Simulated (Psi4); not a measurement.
# One shape, several levels: C2H5NO (Acetaldoxime)

Wanted: a comparison of 4 runs (BLYP/def2-SVP, SVWN5/def2-SVP, revPBE/def2-SVP, wB97M-V/def2-SVP) of C2H5NO (Acetaldoxime). 

The results are computed with Psi4 1.11.

**1. The molecule**

C2H5NO: 9 atoms, total charge 0, spin state singlet. As SMILES, `CC=NO`. The C1–H6 distance was set to 1.635 Å, away from the relaxed value. At this shape a bond of the SMILES string is far longer than usual.

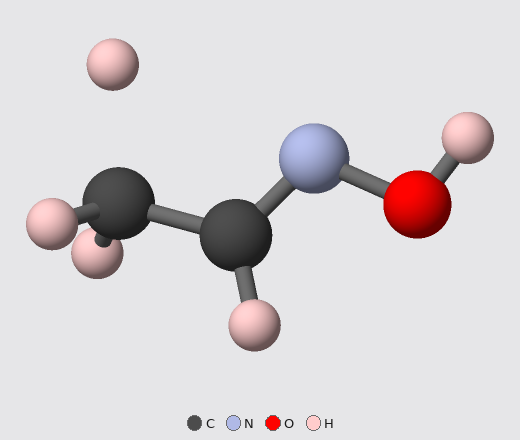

The structure, seen from a chosen angle (carbon dark grey, nitrogen light blue, oxygen red, hydrogen pink).

**2. Energy and forces at BLYP/def2-SVP (run 1)**

Contents of job.dat:

```
memory 2200 MB

molecule m {
  C     -1.312093     0.278007     0.367237
  C     -0.471743    -0.529423    -0.551503
  N      0.789067    -0.432543    -0.508823
  O      1.400087    -1.259653    -1.437463
  H     -1.932513    -0.370443     0.992977
  H     -0.373670     1.207730     1.329990
  H     -1.991993     0.922567    -0.197753
  H     -0.944563    -1.208023    -1.265093
  H      2.334907    -1.087543    -1.296943
  symmetry c1
}

set {
  basis def2-SVP
  reference rks
  puream true
  e_convergence 1e-09
  d_convergence 1e-08
  scf_type pk
  dft_radial_points 99
  dft_spherical_points 590
}

E, wfn = gradient("blyp", return_wfn=True)
oeprop(wfn, "QUADRUPOLE", "WIBERG_LOWDIN_INDICES", "MULLIKEN_CHARGES")
```

The run is started by

```bash
$ psi4 -n 1 job.dat job.out
```

job.out:

```text
[...]
  Running in c1 symmetry.
[...]
  Nuclear repulsion =  116.460086521186639
[...]
  Multiplicity = 1
[...]
  Nalpha       = 16
  Nbeta        = 16
[...]
    Number of basis functions: 81
[...]
   @RKS iter   1:  -208.39498523619869   -6.55207e-02   1.08997e-02 DIIS/ADIIS
[...]
   @RKS iter  13:  -208.83864148562401   -4.57590e-12   4.63066e-09 DIIS
[...]
  @RKS Final Energy:  -208.83864148562401
   => Energetics <=
    Nuclear Repulsion Energy =            116.4600865211866392
    One-Electron Energy =                -513.8947024645051442
    Two-Electron Energy =                 216.5694541637181487
    DFT Exchange-Correlation Energy =     -27.9734797060236744
    Empirical Dispersion Energy =           0.0000000000000000
    VV10 Nonlocal Energy =                  0.0000000000000000
    Total Energy =                       -208.8386414856240094
[...]
  -Total Gradient:
     Atom            X                  Y                   Z
    ------   -----------------  -----------------  -----------------
       1       -0.039874691043    -0.037992250614    -0.039270943702
       2        0.012721110901    -0.009939264816    -0.011425091916
       3       -0.026242217527    -0.007260257789    -0.006582196237
       4        0.004979183900     0.012381324308     0.013199989096
       5        0.002978494157     0.002161460875    -0.012434568636
       6        0.048924754607     0.048444363659     0.050163712083
       7        0.003651532777    -0.012408752852     0.000983527208
       8        0.007649606137     0.007287419823     0.007535667535
       9       -0.014790129812    -0.002675603004    -0.002171673357
[...]
```

It took 15 s on 1 thread of Intel Xeon 6975P-C (Granite Rapids), shared host; peak memory 1.3 GiB.

**3. A single-point energy at SVWN5/def2-SVP (run 2)**

Contents of job.py:

```python
import psi4

psi4.set_memory(2200000000)
psi4.set_num_threads(1)
psi4.set_output_file('output.dat', False)

m = psi4.geometry("""
0 1
C
C 1 1.483986
N 2 1.265247 1 120.11571
O 3 1.385579 2 111.78489 1 179.99702
H 1 1.094056 2 110.65456 3 -120.77909
H 1 1.6346 5 109.01472 2 -121.62904
H 1 1.094045 5 106.98622 2 120.61924
H 2 1.092368 3 120.06118 4 -0.00047
H 4 0.960862 3 102.94959 2 179.9984
units angstrom
symmetry c1
""")

options = {'basis': 'def2-SVP', 'puream': True, 'e_convergence': 1e-09, 'd_convergence': 1e-08, 'scf_type': 'pk', 'dft_radial_points': 99, 'dft_spherical_points': 590}
psi4.set_options(options)

result = psi4.energy("scf", dft_functional={"name": "SVWN5", "x_functionals": {"LDA_X": {}}, "c_functionals": {"LDA_C_VWN": {}}}, molecule=m)
print(f'total energy {result:.8f} hartree = {result * 27.211386:.5f} eV')
for k, v in sorted(psi4.core.scalar_variables().items()):
    print(f'{k:45s} {v:18.10f}')
```

The run is started by

```bash
$ python job.py
```

output.dat:

```text
[...]
  Running in c1 symmetry.
[...]
  Nuclear repulsion =  116.460075762778359
[...]
  Multiplicity = 1
[...]
  Nalpha       = 16
  Nbeta        = 16
[...]
    Number of basis functions: 81
[...]
   @RKS iter   1:  -206.74519483553522    2.82380e-04   1.09213e-02 DIIS/ADIIS
[...]
   @RKS iter  13:  -207.19185325530401   -3.12639e-12   3.53228e-09 DIIS
[...]
  @RKS Final Energy:  -207.19185325530401
   => Energetics <=
    Nuclear Repulsion Energy =            116.4600757627783594
    One-Electron Energy =                -513.7903186161105396
    Two-Electron Energy =                 216.3944743094473608
    DFT Exchange-Correlation Energy =     -26.2560847114192200
    Empirical Dispersion Energy =           0.0000000000000000
    VV10 Nonlocal Energy =                  0.0000000000000000
    Total Energy =                       -207.1918532553040109
[...]
 Multipole Moments:
 ------------------------------------------------------------------------------------
     Multipole            Electronic (a.u.)      Nuclear  (a.u.)        Total (a.u.)
 ------------------------------------------------------------------------------------
 L = 1.  Multiply by 2.5417464519 to convert [e a0] to [Debye]
 Dipole X            :          0.0001284           -0.0000851            0.0000433
 Dipole Y            :         -1.0968768            1.2155856            0.1187089
 Dipole Z            :          4.3068112           -4.3156384           -0.0088272
 Magnitude           :                                                    0.1190366
[...]
```

On the terminal:

```text
total energy -207.19185326 hartree = -5637.97749 eV
CURRENT ENERGY                                   -207.1918532553
CURRENT REFERENCE ENERGY                         -207.1918532553
DD SOLVATION ENERGY                                 0.0000000000
DFT FUNCTIONAL TOTAL ENERGY                      -207.1918532553
DFT TOTAL ENERGY                                 -207.1918532553
DFT VV10 ENERGY                                     0.0000000000
DFT XC ENERGY                                     -26.2560847114
GRID ELECTRONS ALPHA                               16.0000003011
GRID ELECTRONS BETA                                16.0000003011
GRID ELECTRONS TOTAL                               32.0000006021
NUCLEAR REPULSION ENERGY                          116.4600757628
ONE-ELECTRON ENERGY                              -513.7903186161
PCM POLARIZATION ENERGY                             0.0000000000
PE ENERGY                                           0.0000000000
SCF ITERATION ENERGY                             -207.1918532553
SCF ITERATIONS                                     13.0000000000
SCF TOTAL ENERGY                                 -207.1918532553
TWO-ELECTRON ENERGY                               216.3944743094
XC GRID RADIAL POINTS                              99.0000000000
XC GRID SPHERICAL POINTS                          590.0000000000
XC GRID TOTAL POINTS                           498217.0000000000
```

It took 9.3 s on 1 thread of Intel Xeon 6975P-C (Granite Rapids), shared host; peak memory 0.56 GiB.

Run 3 isn't shown in full; the table further down has it.

**4. The energy at wB97M-V/def2-SVP (run 4)**

Contents of calc.py:

```python
import psi4

psi4.set_memory(2200000000)
psi4.set_num_threads(1)
psi4.core.set_output_file('run.log', False)

m = psi4.geometry("""
0 1
C     -1.312093     0.278007     0.367237
C     -0.471743    -0.529423    -0.551503
N      0.789067    -0.432543    -0.508823
O      1.400087    -1.259653    -1.437463
H     -1.932513    -0.370443     0.992977
H     -0.373670     1.207730     1.329990
H     -1.991993     0.922567    -0.197753
H     -0.944563    -1.208023    -1.265093
H      2.334907    -1.087543    -1.296943
units angstrom
symmetry c1
""")

options = {'puream': True, 'e_convergence': 1e-09, 'd_convergence': 1e-08, 'scf_type': 'pk', 'dft_radial_points': 99, 'dft_spherical_points': 590}
psi4.set_options(options)

result = psi4.energy("wb97m-v/def2-SVP")
print(f'wb97m-v/def2-SVP energy: {result:.10f} Eh')
```

The run is started by

```bash
$ python calc.py
```

run.log:

```text
[...]
  Running in c1 symmetry.
[...]
  Nuclear repulsion =  116.460086521186639
[...]
  Multiplicity = 1
[...]
  Nalpha       = 16
  Nbeta        = 16
[...]
    Number of basis functions: 81
[...]
   @RKS iter   1:  -208.65967179093400   -6.56680e-01   6.27163e-03 DIIS/ADIIS
[...]
   @RKS iter  12:  -208.80895554274599   -1.12266e-11   8.48214e-09 DIIS
[...]
  @RKS Final Energy:  -208.80895554274599
   => Energetics <=
    Nuclear Repulsion Energy =            116.4600865211866392
    One-Electron Energy =                -513.6372529597736047
    Two-Electron Energy =                 208.0159310530995072
    DFT Exchange-Correlation Energy =     -19.7753047250116865
    Empirical Dispersion Energy =           0.0000000000000000
    VV10 Nonlocal Energy =                  0.1275845677531232
    Total Energy =                       -208.8089555427459914
[...]
 Multipole Moments:
 ------------------------------------------------------------------------------------
     Multipole            Electronic (a.u.)      Nuclear  (a.u.)        Total (a.u.)
 ------------------------------------------------------------------------------------
 L = 1.  Multiply by 2.5417464519 to convert [e a0] to [Debye]
 Dipole X            :          3.2468416           -3.4449278           -0.1980862
 Dipole Y            :         -1.8921128            1.8569400           -0.0351728
 Dipole Z            :         -2.2161511            2.1878359           -0.0283153
 Magnitude           :                                                    0.2031674
[...]
```

Standard output:

```text
wb97m-v/def2-SVP energy: -208.8089555427 Eh
```

It took 2 min on 1 thread of Intel Xeon 6975P-C (Granite Rapids), shared host; peak memory 1.6 GiB.

**5. The series**

| run | level | task | energy (Eh) | dipole moment (D) | HOMO energy (eV) | LUMO energy (eV) | wall time |
| --- | --- | --- | --- | --- | --- | --- | --- |
| 1 | BLYP/def2-SVP | gradient | -208.838641 | 0.43 | -5.65 | -0.94 | 15 s |
| 2 | SVWN5/def2-SVP | energy | -207.191853 | 0.30 | -5.93 | -1.09 | 9.3 s |
| 3 | revPBE/def2-SVP | gradient | -208.851030 | 0.42 | -5.77 | -0.98 | 16 s |
| 4 | wB97M-V/def2-SVP | energy | -208.808956 | 0.52 | -9.55 | 2.01 | 2 min |

**6. Outcome**

```
            quantity          value
 run 4: total energy  -208.80896 Eh
run 4: dipole moment         0.52 D
  run 4: HOMO energy       -9.55 eV
  run 4: LUMO energy        2.01 eV
run 4: HOMO–LUMO gap       11.56 eV
```

**Reading.** The dipole moment (its size) runs from 0.30 D (SVWN5/def2-SVP) to 0.52 D (wB97M-V/def2-SVP). The HOMO–LUMO gap runs from 4.70 eV (BLYP/def2-SVP) to 11.56 eV (wB97M-V/def2-SVP). Totals of different functionals can't be ranked against each other. All runs together took 2.7 min, the longest 2 min.
